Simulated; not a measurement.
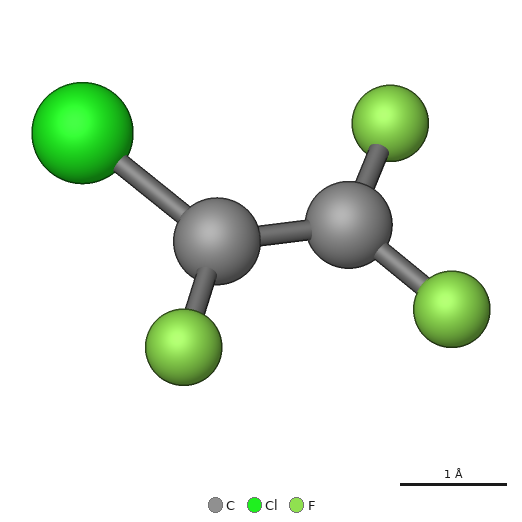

The computed structure is the end point of a PBE0-D4/def2-TZVP optimisation.

Describe the molecule.

Formula C2ClF3. This geometry has Cs symmetry. All atoms lie on one plane. Coordination: 2 C trigonal planar.

The parts below concern this one geometry. Atoms keep their numbers from picture to picture.

Dipole moment

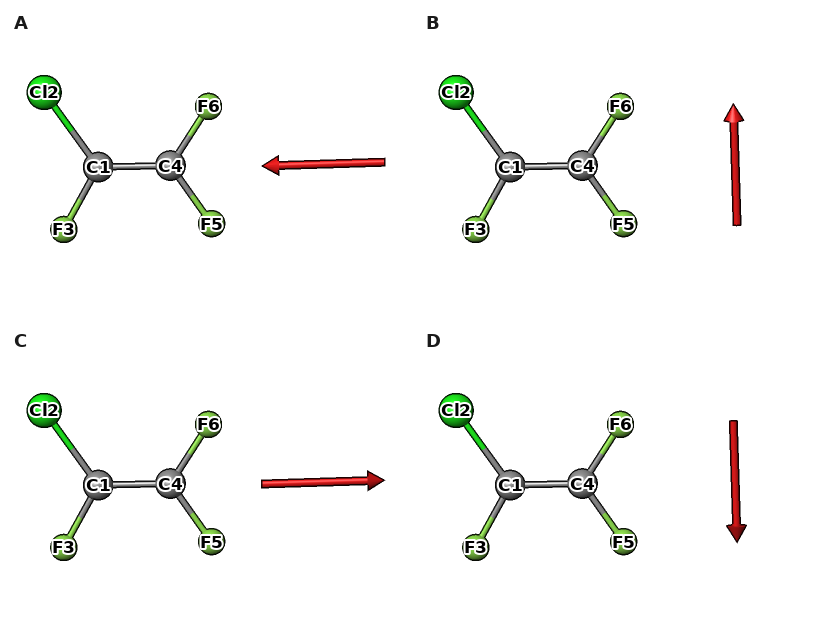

The same molecule four times, each with an arrow. Properties computed with RKS PBE0-D4/def2-TZVP.

Which arrow points along the dipole moment, from the negative to the positive end?

Answer. B. The dipole moment is 0.43 D; it points from the side of F3, F5 to the side of Cl2 (the outermost atoms at the two ends).

Thermal motion

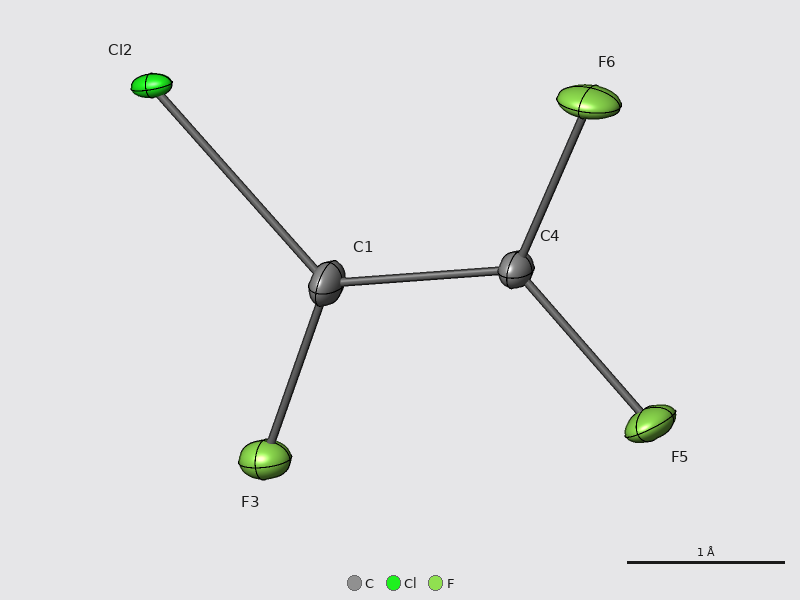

Displacement ellipsoids at the 50 % level, enlarged 2 times, from the internal vibrations of the free molecule (harmonic, no overall translation or rotation; no half-axis is drawn under 0.075 Å). Vibrations computed with RKS PBE0-D4/def2-TZVP. Temperature: 298 K.

Give the displacement parameters, one line for each set of equivalent atoms.

| atom | U_eq (Å²) | rms amplitudes (Å) |
| --- | --- | --- |
| C1 | 0.0024 | 0.033, 0.046, 0.064 |
| Cl2 | 0.0012 | 0.025, 0.031, 0.045 |
| F3 | 0.0026 | 0.041, 0.055, 0.055 |
| C4 | 0.0018 | 0.035, 0.038, 0.053 |
| F5 | 0.0030 | 0.033, 0.054, 0.071 |
| F6 | 0.0031 | 0.031, 0.060, 0.068 |

Electronic properties

Method: RKS PBE0-D4/def2-TZVPP.

What does the calculation give?

- HOMO energy (Kohn–Sham orbital): −7.43 eV
- LUMO energy (Kohn–Sham orbital): 0.30 eV
- HOMO–LUMO gap: 7.73 eV

Wall times with 6 atoms in the input: PBE0-D4/def2-TZVPP, 0.9 s; PBE0-D4/def2-TZVP relaxation, 6 s; PBE0-D4/def2-TZVP vibrational analysis, 23 s. They ran on 8 threads (processor not recorded). Each time covers all that its run computed. The program was a development build.
